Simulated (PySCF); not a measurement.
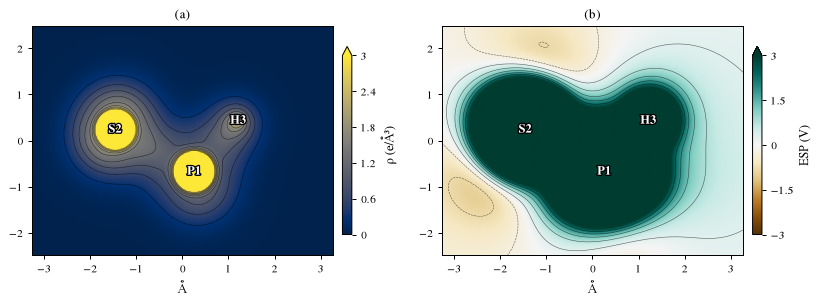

The picture shows: HPS (SMILES P=S). (a) electron density; (b) electrostatic potential on the molecular plane.

Geometry: PBE0-D3(BJ)/def2-SVP.

Level of theory: wB97X-D/def2-SVPD, SCF density, gas phase (PySCF).

```xyz
3

P    -0.2506    0.7056    0.0294
S     1.4227   -0.2602   -0.0520
H    -1.2312   -0.3663    0.0258
```

**Describe what can be read from this map.**

The section cuts through P, S and H sites.
P–S (1.93 Å): the density is about 1.2 e/Å³ at the midpoint.
P–H (1.45 Å): the density is about 1.1 e/Å³ at the midpoint.
Outside the dense part of the molecule the potential is most negative (−1.0 V) near S2.

The TDDFT wB97X-D/def2-SVPD run behind this (3 atoms in its input) took 5.8 s of wall time on one thread (processor not recorded).
